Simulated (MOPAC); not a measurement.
# C2H4AlFO (SMILES C=C[O][AlH][F]) at PM6-D3H4X

Aim: the adiabatic ionisation energy of C2H4AlFO at PM6-D3H4X, from 2 runs. 

The results are computed with MOPAC 23.2.5.

2 further runs of the same task are left out: 2 set aside as unsound or not needed.

**1. The molecule**

The species is C2H4AlFO (9 atoms), meant as a singlet with charge 0. As SMILES, `C=C[O][AlH][F]`. All atoms were displaced at random from a relaxed shape. The run starts from this shape.

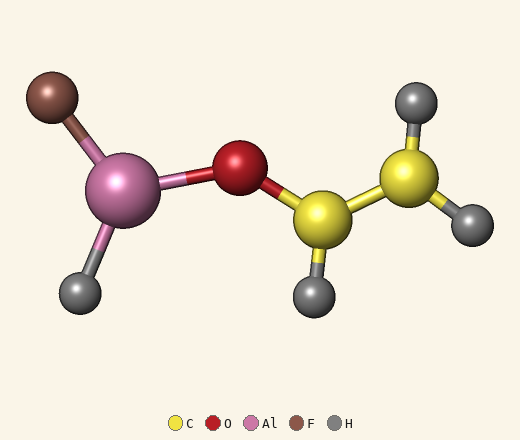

The structure, seen from a chosen angle (carbon yellow, oxygen red, aluminium pink, fluorine brown, hydrogen grey).

**2. A structure relaxation at PM6-D3H4X**

Contents of input.mop:

```
PM6-D3H4X CYCLES=300 SINGLET EF GRADIENTS MULLIK GNORM=0.05 DISP AUX(PRECISION=6) THREADS=1
C2H4AlFO

C     -1.562526    -0.356869     1.129449
C     -0.725748    -0.327156     0.076050
O      0.510480     0.261434     0.145004
Al     1.798326     0.522451    -0.887468
F      3.096579     1.293425    -0.251409
H     -1.293361     0.063083     2.057277
H     -2.543129    -0.859762     0.990090
H     -0.996507    -0.740593    -0.890834
H      1.819863     0.059260    -2.380236
```

Started as:

```
$ mopac input.mop
```

input.out:

```text
MOPAC v23.2.5
PM6-D3H4X CALCULATION RESULTS

 *  PM6-D3H4   - CORRECT DISPERSION AND HYDROGEN BOND TERMS USING THE D3H4 METHOD
 *  SINGLET    - SPIN STATE DEFINED AS A SINGLET
 *  EF         - USE EF ROUTINE FOR MINIMUM SEARCH
 *  THREADS=1  - MULTI-THREADING NOT USED
 *  CYCLES=    - DO A MAXIMUM OF 300 STEPS
 *  GNORM      - EXIT WHEN GRADIENT NORM DROPS BELOW 0.050
 *  AUX        - OUTPUT AUXILIARY INFORMATION
 *  GRADIENTS  - ALL GRADIENTS TO BE PRINTED
 *  DISP       - PRINT DISPERSION AND HYDROGEN BOND ENERGIES
 *  MULLIK     - THE MULLIKEN ANALYSIS TO BE PERFORMED
PM6-D3H4X CYCLES=300 SINGLET EF GRADIENTS MULLIK GNORM=0.05 DISP AUX(PRECISION=6) THREADS=1
 C2H4AlFO

   ATOM   CHEMICAL          X               Y               Z
  NUMBER   SYMBOL      (ANGSTROMS)     (ANGSTROMS)     (ANGSTROMS)

     1       C         -1.56252600  *  -0.35686900  *   1.12944900  *
     2       C         -0.72574800  *  -0.32715600  *   0.07605000  *
     3       O          0.51048000  *   0.26143400  *   0.14500400  *
     4      Al          1.79832600  *   0.52245100  *  -0.88746800  *
     5       F          3.09657900  *   1.29342500  *  -0.25140900  *
     6       H         -1.29336100  *   0.06308300  *   2.05727700  *
     7       H         -2.54312900  *  -0.85976200  *   0.99009000  *
     8       H         -0.99650700  *  -0.74059300  *  -0.89083400  *
     9       H          1.81986300  *   0.05926000  *  -2.38023600  *

          CARTESIAN COORDINATES

    NO.       ATOM           X           Y           Z

     1         C         -1.5625     -0.3569      1.1294
     2         C         -0.7257     -0.3272      0.0761
     3         O          0.5105      0.2614      0.1450
     4        Al          1.7983      0.5225     -0.8875
     5         F          3.0966      1.2934     -0.2514
     6         H         -1.2934      0.0631      2.0573
     7         H         -2.5431     -0.8598      0.9901
     8         H         -0.9965     -0.7406     -0.8908
     9         H          1.8199      0.0593     -2.3802

           Empirical Formula: C2 H4 O Al F  =     9 atoms

      MOLECULAR POINT GROUP   :   Cs

 SINGLET STATE CALCULATION

      RHF CALCULATION, NO. OF DOUBLY OCCUPIED LEVELS = 14

          Geometry optimization using EF

          DIAGONAL MATRIX USED AS START HESSIAN

 CYCLE:     1 TIME:   0.012 TIME LEFT:  2.00D  GRAD.:   115.237 HEAT: -109.1288
 CYCLE:     2 TIME:   0.004 TIME LEFT:  2.00D  GRAD.:    65.050 HEAT: -113.3903
 CYCLE:     3 TIME:   0.008 TIME LEFT:  2.00D  GRAD.:    51.123 HEAT: -114.6897
 CYCLE:     4 TIME:   0.008 TIME LEFT:  2.00D  GRAD.:    33.990 HEAT: -115.4808
 CYCLE:     5 TIME:   0.000 TIME LEFT:  2.00D  GRAD.:    34.554 HEAT: -116.0320
 CYCLE:     6 TIME:   0.004 TIME LEFT:  2.00D  GRAD.:    23.476 HEAT: -116.8331
 CYCLE:     7 TIME:   0.004 TIME LEFT:  2.00D  GRAD.:    21.472 HEAT: -117.2318
 CYCLE:     8 TIME:   0.004 TIME LEFT:  2.00D  GRAD.:    24.921 HEAT: -117.7165
 CYCLE:     9 TIME:   0.000 TIME LEFT:  2.00D  GRAD.:    19.970 HEAT: -117.9769
 CYCLE:    10 TIME:   0.004 TIME LEFT:  2.00D  GRAD.:     9.978 HEAT: -118.1700
 CYCLE:    11 TIME:   0.004 TIME LEFT:  2.00D  GRAD.:     9.941 HEAT: -118.2719
 CYCLE:    12 TIME:   0.004 TIME LEFT:  2.00D  GRAD.:    11.055 HEAT: -118.3377
 CYCLE:    13 TIME:   0.000 TIME LEFT:  2.00D  GRAD.:     7.135 HEAT: -118.4115
 CYCLE:    14 TIME:   0.004 TIME LEFT:  2.00D  GRAD.:     7.080 HEAT: -118.5052
 CYCLE:    15 TIME:   0.004 TIME LEFT:  2.00D  GRAD.:    10.686 HEAT: -118.6841
 CYCLE:    16 TIME:   0.004 TIME LEFT:  2.00D  GRAD.:     6.516 HEAT: -118.7625
 CYCLE:    17 TIME:   0.004 TIME LEFT:  2.00D  GRAD.:     3.735 HEAT: -118.7973
 CYCLE:    18 TIME:   0.004 TIME LEFT:  2.00D  GRAD.:     3.464 HEAT: -118.8154
 CYCLE:    19 TIME:   0.000 TIME LEFT:  2.00D  GRAD.:     4.232 HEAT: -118.8481
 CYCLE:    20 TIME:   0.004 TIME LEFT:  2.00D  GRAD.:     3.552 HEAT: -118.8683
 CYCLE:    21 TIME:   0.004 TIME LEFT:  2.00D  GRAD.:     2.708 HEAT: -118.8843
 CYCLE:    22 TIME:   0.004 TIME LEFT:  2.00D  GRAD.:     2.567 HEAT: -118.8968
 CYCLE:    23 TIME:   0.000 TIME LEFT:  2.00D  GRAD.:     2.280 HEAT: -118.9081
 CYCLE:    24 TIME:   0.004 TIME LEFT:  2.00D  GRAD.:     1.566 HEAT: -118.9150
 CYCLE:    25 TIME:   0.004 TIME LEFT:  2.00D  GRAD.:     0.984 HEAT: -118.9185
 CYCLE:    26 TIME:   0.004 TIME LEFT:  2.00D  GRAD.:     0.667 HEAT: -118.9201
 CYCLE:    27 TIME:   0.000 TIME LEFT:  2.00D  GRAD.:     0.435 HEAT: -118.9207
 CYCLE:    28 TIME:   0.004 TIME LEFT:  2.00D  GRAD.:     0.356 HEAT: -118.9210
 CYCLE:    29 TIME:   0.004 TIME LEFT:  2.00D  GRAD.:     0.367 HEAT: -118.9213
 CYCLE:    30 TIME:   0.000 TIME LEFT:  2.00D  GRAD.:     0.375 HEAT: -118.9215
 CYCLE:    31 TIME:   0.004 TIME LEFT:  2.00D  GRAD.:     0.386 HEAT: -118.9218
 CYCLE:    32 TIME:   0.004 TIME LEFT:  2.00D  GRAD.:     0.453 HEAT: -118.9223
 CYCLE:    33 TIME:   0.004 TIME LEFT:  2.00D  GRAD.:     0.546 HEAT: -118.9229
 CYCLE:    34 TIME:   0.004 TIME LEFT:  2.00D  GRAD.:     0.556 HEAT: -118.9236
 CYCLE:    35 TIME:   0.004 TIME LEFT:  2.00D  GRAD.:     0.473 HEAT: -118.9244
 CYCLE:    36 TIME:   0.000 TIME LEFT:  2.00D  GRAD.:     0.357 HEAT: -118.9247
 CYCLE:    37 TIME:   0.004 TIME LEFT:  2.00D  GRAD.:     0.637 HEAT: -118.9248
 CYCLE:    38 TIME:   0.004 TIME LEFT:  2.00D  GRAD.:     0.272 HEAT: -118.9252
 CYCLE:    39 TIME:   0.004 TIME LEFT:  2.00D  GRAD.:     0.193 HEAT: -118.9253
 CYCLE:    40 TIME:   0.000 TIME LEFT:  2.00D  GRAD.:     0.472 HEAT: -118.9253
 CYCLE:    41 TIME:   0.004 TIME LEFT:  2.00D  GRAD.:     0.126 HEAT: -118.9256
 CYCLE:    42 TIME:   0.004 TIME LEFT:  2.00D  GRAD.:     0.049 HEAT: -118.9256

     GRADIENT =  0.04864 IS LESS THAN CUTOFF =  0.05000

 -------------------------------------------------------------------------------
 PM6-D3H4X CYCLES=300 SINGLET EF GRADIENTS MULLIK GNORM=0.05 DISP AUX(PRECISION=6) THREADS=1
 C2H4AlFO

     GEOMETRY OPTIMISED USING EIGENVECTOR FOLLOWING (EF).
     SCF FIELD WAS ACHIEVED

                              PM6-D3H4X CALCULATION

          FINAL HEAT OF FORMATION =       -118.92557 KCAL/MOL =    -497.58459 KJ/MOL

          TOTAL ENERGY            =     -25704.21497 KCAL/MOL = ELECTRONIC ENERGY + CORE-CORE REPULSION
          ENERGY OF ATOMS         =      25584.41207 KCAL/MOL
                              SUM =       -119.80290 KCAL/MOL
          DISPERSION ENERGY       =         -0.59516 KCAL/MOL
          H - H CORRECTION ENERGY =          1.47248 KCAL/MOL
                              SUM =       -118.92557 KCAL/MOL = FINAL HEAT OF FORMATION

          TOTAL ENERGY            =      -1114.64026 EV
          ELECTRONIC ENERGY       =      -2834.08958 EV
          CORE-CORE REPULSION     =       1719.44932 EV
          COSMO AREA              =        125.66 SQUARE ANGSTROMS
          COSMO VOLUME            =        112.42 CUBIC ANGSTROMS

          GRADIENT NORM           =          0.04864          =       0.01621 PER ATOM
          IONIZATION POTENTIAL    =          9.532395 EV
          HOMO LUMO ENERGIES (EV) =         -9.532  0.965
          NO. OF FILLED LEVELS    =         14
          MOLECULAR WEIGHT        =         90.0329         POINT GROUP:  Cs

          MOLECULAR DIMENSIONS (Angstroms)

            Atom       Atom       Distance
            H     7    F     5     6.10002
            H     9    H     6     3.85326
            H     8    H     6     0.09030

          SCF CALCULATIONS        =         46

          WALL-CLOCK TIME         =      0.152 SECONDS
          COMPUTATION TIME        =      0.154 SECONDS

       FINAL  POINT  AND  DERIVATIVES

   PARAMETER     ATOM    TYPE            VALUE        GRADIENT
      1          1  C    CARTESIAN X    -1.543054     -0.007352  KCAL/ANGSTROM
      2          1  C    CARTESIAN Y    -0.410885     -0.006641  KCAL/ANGSTROM
      3          1  C    CARTESIAN Z     1.017593     -0.010086  KCAL/ANGSTROM
      4          2  C    CARTESIAN X    -0.642020      0.011337  KCAL/ANGSTROM
      5          2  C    CARTESIAN Y    -0.270168     -0.009722  KCAL/ANGSTROM
      6          2  C    CARTESIAN Z     0.041501     -0.006526  KCAL/ANGSTROM
      7          3  O    CARTESIAN X     0.528328      0.004325  KCAL/ANGSTROM
      8          3  O    CARTESIAN Y     0.383395     -0.006479  KCAL/ANGSTROM
      9          3  O    CARTESIAN Z     0.390870      0.003901  KCAL/ANGSTROM
     10          4 Al    CARTESIAN X     1.735390     -0.000181  KCAL/ANGSTROM
     11          4 Al    CARTESIAN Y     0.486467      0.007477  KCAL/ANGSTROM
     12          4 Al    CARTESIAN Z    -0.863765      0.000363  KCAL/ANGSTROM
     13          5  F    CARTESIAN X     3.079052      0.009645  KCAL/ANGSTROM
     14          5  F    CARTESIAN Y     1.255469     -0.003887  KCAL/ANGSTROM
     15          5  F    CARTESIAN Z    -0.348899      0.014809  KCAL/ANGSTROM
     16          6  H    CARTESIAN X    -1.350991     -0.013521  KCAL/ANGSTROM
     17          6  H    CARTESIAN Y    -0.035385      0.022657  KCAL/ANGSTROM
     18          6  H    CARTESIAN Z     2.021366     -0.002215  KCAL/ANGSTROM
     19          7  H    CARTESIAN X    -2.498690     -0.008753  KCAL/ANGSTROM
     20          7  H    CARTESIAN Y    -0.897072      0.002213  KCAL/ANGSTROM
     21          7  H    CARTESIAN Z     0.861718      0.000198  KCAL/ANGSTROM
     22          8  H    CARTESIAN X    -0.778231      0.014119  KCAL/ANGSTROM
     23          8  H    CARTESIAN Y    -0.622062     -0.016018  KCAL/ANGSTROM
     24          8  H    CARTESIAN Z    -0.977724     -0.000982  KCAL/ANGSTROM
     25          9  H    CARTESIAN X     1.589137     -0.009618  KCAL/ANGSTROM
     26          9  H    CARTESIAN Y    -0.068702      0.010400  KCAL/ANGSTROM
     27          9  H    CARTESIAN Z    -2.302617      0.000539  KCAL/ANGSTROM

   ATOM   CHEMICAL          X               Y               Z
  NUMBER   SYMBOL      (ANGSTROMS)     (ANGSTROMS)     (ANGSTROMS)

     1       C         -1.54305430  *  -0.41088513  *   1.01759274  *
     2       C         -0.64202020  *  -0.27016838  *   0.04150050  *
     3       O          0.52832759  *   0.38339523  *   0.39086991  *
     4      Al          1.73539048  *   0.48646745  *  -0.86376477  *
     5       F          3.07905237  *   1.25546865  *  -0.34889923  *
     6       H         -1.35099063  *  -0.03538521  *   2.02136585  *
     7       H         -2.49869029  *  -0.89707180  *   0.86171754  *
     8       H         -0.77823144  *  -0.62206192  *  -0.97772438  *
     9       H          1.58913736  *  -0.06870166  *  -2.30261750  *

                             CARTESIAN COORDINATES

   1    C       -1.543054296    -0.410885132     1.017592740
   2    C       -0.642020200    -0.270168384     0.041500505
   3    O        0.528327587     0.383395230     0.390869906
   4   Al        1.735390483     0.486467454    -0.863764773
   5    F        3.079052371     1.255468651    -0.348899228
   6    H       -1.350990627    -0.035385206     2.021365854
   7    H       -2.498690290    -0.897071795     0.861717541
   8    H       -0.778231440    -0.622061917    -0.977724384
   9    H        1.589137362    -0.068701660    -2.302617498

           Empirical Formula: C2 H4 O Al F  =     9 atoms

      MOLECULAR POINT GROUP   :   Cs

                  EIGENVALUES
 -39.11689 -29.73437 -26.20076 -20.51870 -18.20275 -15.64829 -15.28757 -14.82212
 -14.75232 -13.86788 -13.54377 -13.06348 -11.98253  -9.53239   0.96471   1.55091
   1.58645   3.41288   4.28631   5.08822   5.39099   5.89479   6.31804   6.73547
  94.38711  94.39365  94.58235  96.11741  96.19041

              NET ATOMIC CHARGES AND DIPOLE CONTRIBUTIONS

  ATOM NO.   TYPE          CHARGE      No. of ELECS.   s-Pop       p-Pop       d-Pop
    1          C          -0.476003        4.4760     1.12026     3.35574
    2          C           0.170326        3.8297     1.09693     2.73275
    3          O          -0.508155        6.5082     1.84089     4.66726
    4         Al           0.836869        2.1631     0.89036     1.21366     0.05911
    5          F          -0.400419        7.4004     1.96473     5.43569
    6          H           0.184175        0.8158     0.81583
    7          H           0.169409        0.8306     0.83059
    8          H           0.113220        0.8868     0.88678
    9          H          -0.089422        1.0894     1.08942
 DIPOLE           X         Y         Z       TOTAL
 POINT-CHG.    -1.567    -1.747    -3.101     3.889
 HYBRID         0.430     0.349     0.432     0.702
 SUM           -1.137    -1.398    -2.669     3.220

          ATOMIC ORBITAL ELECTRON POPULATIONS

     Atom    s        px        py        pz      x^2-y^2     xz        z^2       yz        xy
    1  C   1.12026   1.09184   1.14977   1.11414
    2  C   1.09693   0.81966   0.91134   1.00174
    3  O   1.84089   1.39456   1.69613   1.57657
    4 Al   0.89036   0.40847   0.23235   0.57284   0.01073   0.01594   0.01355   0.00782   0.01106
    5  F   1.96473   1.65711   1.85199   1.92659
    6  H   0.81583
    7  H   0.83059
    8  H   0.88678
    9  H   1.08942

           MULLIKEN POPULATION ANALYSIS

        MULLIKEN POPULATIONS AND CHARGES

      NO.  ATOM   POPULATION      CHARGE
        1    C     4.574524     -0.574524
        2    C     3.890586      0.109414
        3    O     6.635035     -0.635035
        4   Al     1.825688      1.174312
        5    F     7.481872     -0.481872
        6    H     0.761972      0.238028
        7    H     0.782622      0.217378
        8    H     0.855574      0.144426
        9    H     1.192126     -0.192126

          Chemical-Potential Equalization

          Energy                    =                  NaN   kcal/mol
          Pot(1)                    =                  NaN   eV
          Dipole correction(1)      =                  NaN   au

 *                    *
 * JOB ENDED NORMALLY *
 *                    *

 TOTAL JOB TIME:             0.16 SECONDS

 == MOPAC DONE ==
```

Wall time 0.18 s (1 thread of Arm Neoverse N1, shared host).

The path in brief:

```csv
step,energy from the first frame kept (eV),largest force (eV/Å)
0,0.0000,3.7419
2,-0.2411,1.1824
4,-0.2993,0.9110
6,-0.3514,0.4994
8,-0.3837,0.6168
10,-0.3965,0.2539
12,-0.4025,0.1606
14,-0.4144,0.2311
16,-0.4193,0.0887
18,-0.4215,0.0812
20,-0.4230,0.0667
22,-0.4241,0.0496
24,-0.4245,0.0219
26,-0.4246,0.0123
28,-0.4246,0.0078
30,-0.4247,0.0081
32,-0.4247,0.0123
34,-0.4248,0.0097
36,-0.4248,0.0142
38,-0.4248,0.0044
40,-0.4248,0.0030
41,-0.4248,0.0011
```

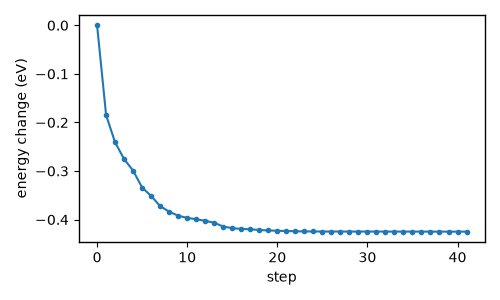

Energy along the run.

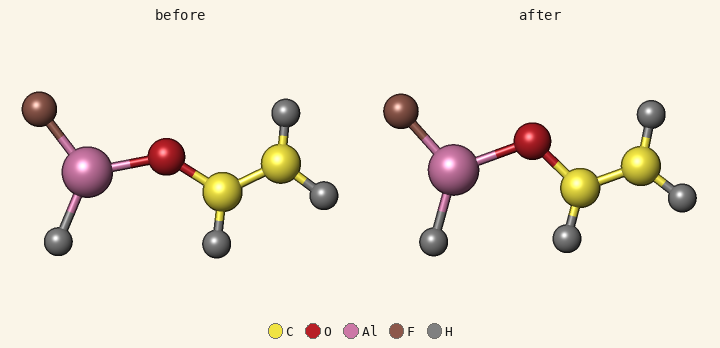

Before and after, at one scale.

After the run. Bond lengths: C1–C2 1.336 Å, C2–O3 1.385 Å, O3–Al4 1.744 Å, Al4–F5 1.632 Å, C1–H6 1.089 Å, C1–H7 1.083 Å, C2–H8 1.087 Å, Al4–H9 1.549 Å. Angles: C1–C2–O3 115.8°, C2–O3–Al4 115.5°, O3–Al4–F5 111.8°, C1–C2–H8 124.5°, O3–C2–H8 119.7°, C2–C1–H6 121.2°, C2–C1–H7 122.5°, O3–Al4–H9 125.6°, F5–Al4–H9 122.7°, H6–C1–H7 116.3°.

(Part 1 of 2 ends here.)
